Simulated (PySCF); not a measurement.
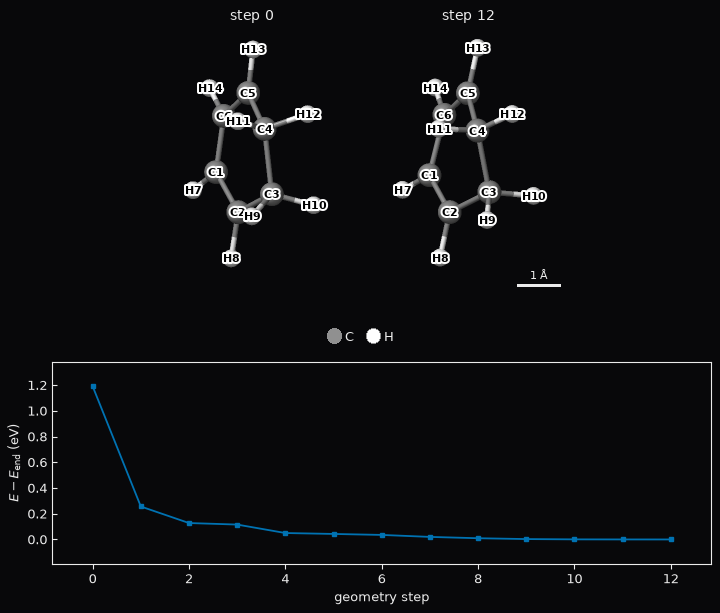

First and last geometry of a relaxation of C₆H₈, with the history of the run. A ball-and-stick model, seen from a free direction.

The start comes from MMFF94s. Its atoms were then displaced at random by about 0.03 Å.

Method: PBE0-D3(BJ)/def2-SVP geometry optimisation, gas phase in PySCF. 

Q: Read the history and describe the run.

A: It converged. The largest move after the best rigid fit is that of H9, 0.47 Å. By element the largest moves are H 0.47 Å, C 0.15 Å. Near-neighbour distances that change, for instance: C1–C6 1.350 → 1.463 Å, C1–C2 1.441 → 1.344 Å, C4–C5 1.418 → 1.503 Å, C3–H10 1.026 → 1.109 Å. Bond angles that change, for instance: C3–C4–C5 122.5° → 111.9°, H11–C4–H12 97.8° → 105.8°, H9–C3–H10 113.0° → 105.8°. Among other motions, torsion angles change about C3–C4 by about 30°. Over 12 geometry steps the energy falls by 1.191 eV.

Time and hardware: the PBE0-D3(BJ)/def2-SVP geometry optimisation behind this (14 atoms in its input) took 94 s (wall time) on one thread of Intel Xeon Platinum 8259CL, with a peak memory of 0.5 GiB. The host was shared with other jobs, which can slow a run.
